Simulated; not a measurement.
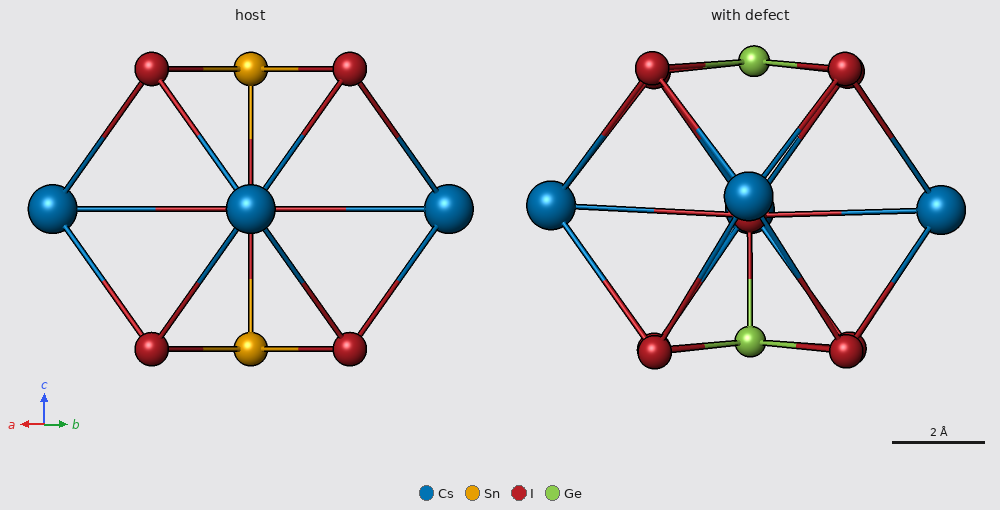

Left: perfect CsSnI3. Right: the same region with a pair of point defects, after relaxing the atoms in a supercell of 40 sites. Style: ball-and-stick. Shown: the atoms within 5.4 Å of one point, along [110].

Level of theory: DFT, PBEsol, PAW, plane waves. (plane-wave cutoff 420 eV; k-point mesh 1 × 1 × 1; mesh shifted by (0.25, 0.25, 0.25); no spin polarisation) Fermi-Dirac smearing of 0.01 eV. The axes drawn are those of the host's conventional cell.

Q: Which defect is it?

A: Two tin atoms are replaced by germanium, the two sites 6.2 Å apart.

The charge state of the cell is 0.

Q: What does the relaxation do around it?

A: One site: in the host the Sn atom has 6 I at 3.08 Å; the Ge atom ends with 5 I at 2.77 to 3.15 Å. The other site: in the host the Sn atom has 6 I at 3.08 Å; the Ge atom ends with 5 I at 2.77 to 3.10 Å. Of the host's atoms, an iodine atom moves furthest from its site, by 0.59 Å. The Ge atom itself moves about 0.21 Å from where it was put, the exact value depending on how a shift of the host is counted. The Ge atom itself moves about 0.18 Å from where it was put, the exact value depending on how a shift of the host is counted.

Timing: the run behind this (40 atoms in its input, 3 SCF iterations) needed 44 s on one NVIDIA H100 GPU, with 4 threads of AMD EPYC 7R13. Launch command: `dft run in.yaml --threads 4 --pin off --max-ram 61750MiB --runs-dir r --events-out ev --progress --plain --backend cuda --devices 0, --max-vram 37GiB`. The machine was shared with other jobs. The program was a development build.
